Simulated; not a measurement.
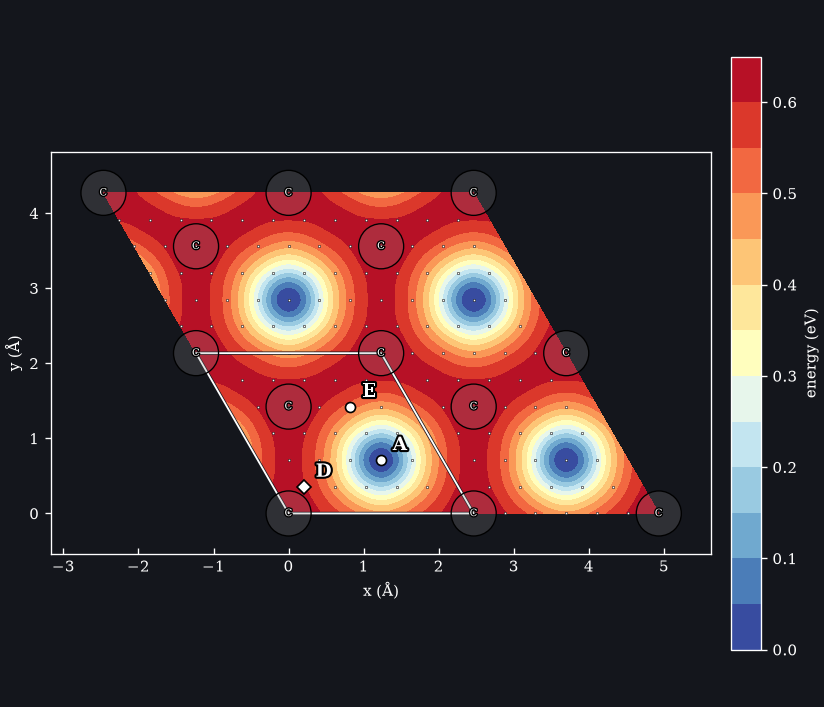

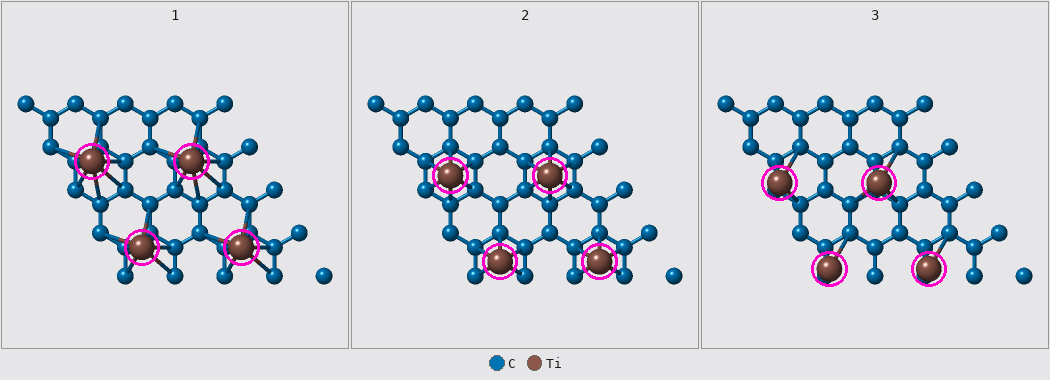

Ti on a two-dimensional sheet of C of the honeycomb type (8 atoms of substrate and one adsorbate in a 2 × 2 cell). 
- Ti is moved over the surface cell; relaxed at each place: the height of the adsorbate's atoms; substrate rigid; the origin of the map has the adsorbate above C1.
- Places are given modulo a cell vector. The map is drawn in real space over the plane of the surface.
- Grid: 6 × 6 points; 7 points were computed and 29 follow by symmetry.
- Places are given in fractions of the 1 × 1 surface cell.
- Energies: eV, counted from the lowest grid point.
- The electronic state followed may not be the lowest one.
- The calculation used DFT PBE+D3(BJ), scalar-relativistic, plane waves, PAW. Settings: cutoff 420 eV, k-mesh 6×6×1, gaussian smearing 0.1 eV, spin-polarised.

Drawn: filled contours, dots at the grid points, labelled circles for the atoms of the top layer, the outline of one cell of the 2 × 2 shown, lettered points. Between grid points the surface is interpolated. The numbered pictures are the structures at these points, in random order. Rings mark the moved atoms.

Which structure belongs to which point?

A is structure 2: a sixfold hollow, (4/6, 2/6) of the cell vectors, 0.00 eV; D is structure 3: (1/6, 1/6) of the cell vectors [nearest 1 C at 2.14 Å], 0.60 eV; E is structure 1: (4/6, 4/6) of the cell vectors [nearest 2 C at 2.22 Å], 0.52 eV.

PAW datasets: the set soft_1.

Time and hardware: the run behind this (9 atoms in its input) took 12 min on one thread of Arm Neoverse V2. Command: `dft run input.yaml --threads 1 --pin off --max-ram 3072MiB --backend cpu --events-out ev --progress --plain --runs-dir out`. The host was shared with other jobs. The program was a development build.
